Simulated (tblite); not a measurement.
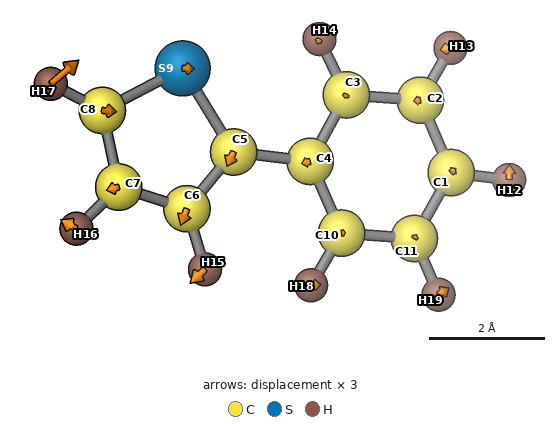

This is a relaxation of C10H8S. The starting structure is drawn; orange arrows show the displacements, magnified 3 times. The two geometries are superimposed by the best rigid fit.

The picture is a ball-and-stick view, seen at a tilt.

Level of theory: GFN2-xTB geometry optimisation, gas phase in tblite 0.8.0. 

Atoms of which element are displaced furthest, and by how much?

Hydrogen: up to 0.24 Å, against 0.11 Å for carbon.

Describe the change and its energy.

H17 moves most after the best rigid fit: 0.24 Å. By element the largest moves are H 0.24 Å, C 0.11 Å, S 0.08 Å. Among the contacts that change: C6–C7 1.349 → 1.409 Å, C1–H12 1.113 → 1.080 Å, C2–C3 1.411 → 1.381 Å, C6–H15 1.105 → 1.075 Å. Among the angles between lasting bonds that change: S9–C8–H17 129.2° → 119.3°, C4–C5–S9 128.9° → 120.7°, C7–C8–S9 104.0° → 112.1°. After 31 geometry steps the energy has fallen by 0.505 eV. Cost: 0.26 s on 2 threads of Intel(R) Xeon(R) Platinum 8488C, with other jobs on the host.
